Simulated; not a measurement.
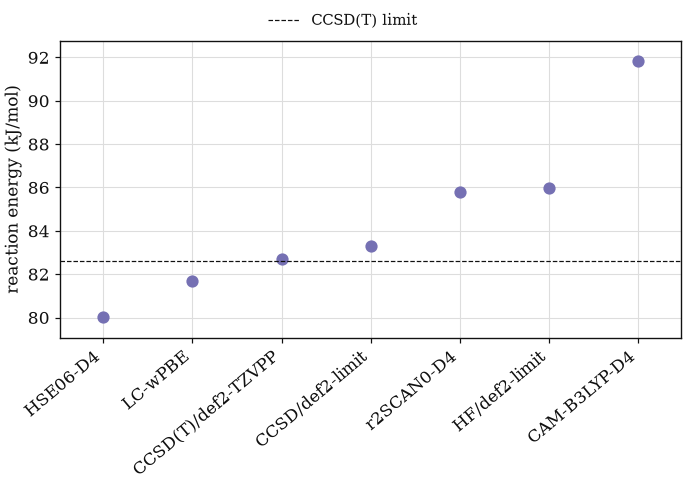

Electronic reaction energy of ZnBH₃O ([BH2][Zn][OH]) + CH₇ClOSi₂ (CO[SiH]([SiH3])Cl) → BSi₂H₆Cl (B[SiH]([SiH3])Cl) + CH₄O₂Zn (C[O][Zn][OH]) (SMILES in brackets) at several levels (functionals in def2-TZVPP unless a basis is named), isolated molecules at PBE0-D4 triple-zeta geometries, minima by their frequencies, no zero-point or thermal terms. The line is frozen-core CCSD(T) at the basis limit (MP2 extrapolated from triple and quadruple zeta, plus CCSD(T) less MP2 in a smaller set). Choice of cores on heavy atoms: Zn/Cu 3s3p. No dispersion term is added to LC-wPBE. The distance of CCSD(T)/def2-TZVPP to the limit includes basis error.

Q: Which level comes closest to the line (CCSD(T) limit), and which misses most?

A: Closest CCSD(T)/def2-TZVPP (82.7 kJ/mol), against 82.6 kJ/mol; farthest CAM-B3LYP-D4 (91.8 kJ/mol).

Q: Give the values.

A:
```csv
level,kJ/mol,less CCSD(T) limit
HSE06-D4,80.0,−2.6
LC-wPBE,81.7,−0.9
CCSD(T)/def2-TZVPP,82.7,0.1
CCSD/def2-limit,83.3,0.7
r2SCAN0-D4,85.8,3.2
HF/def2-limit,86.0,3.4
CAM-B3LYP-D4,91.8,9.2
CCSD(T) limit,82.6,0.0
```

Caveats: no scalar relativity up to krypton; one conformer of each flexible molecule.
